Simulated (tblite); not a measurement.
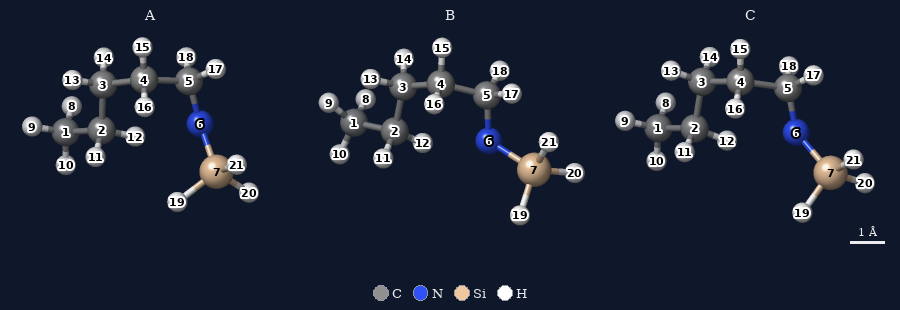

3 geometries from one relaxation of C5H14NSi (multiplicity 2), in shuffled order. Style: ball-and-stick. Shown at a tilt.

Level of theory: tblite, GFN2-xTB geometry optimisation, gas phase. 

**Order the frames from highest to lowest energy.**

B, C, A. They are steps 0, 55, 152, at +27.5 kcal/mol, +1.55 kcal/mol relative to the last. The atom that moves furthest after the best rigid fit is H19 (1.37 Å). By element the largest moves are H 1.37 Å, N 0.62 Å, Si 0.55 Å, C 0.45 Å. Near-neighbour distances that change, for instance: N6–Si7 1.791 → 1.693 Å, C4–C5 1.485 → 1.548 Å, C3–C4 1.469 → 1.524 Å, C5–N6 1.448 → 1.393 Å. Among the angles between lasting bonds that change: C5–N6–Si7 107.7° → 130.9°, C1–C2–C3 104.6° → 112.5°, N6–Si7–H20 111.4° → 103.9°. Groups turn about C5–N6 by about 60°, N6–Si7 by about 40°. Over 152 geometry steps the energy falls by 27.5 kcal/mol. The run took 1.4 s on 1 thread of Intel(R) Xeon(R) CPU @ 2.60GHz, with other jobs on the host.
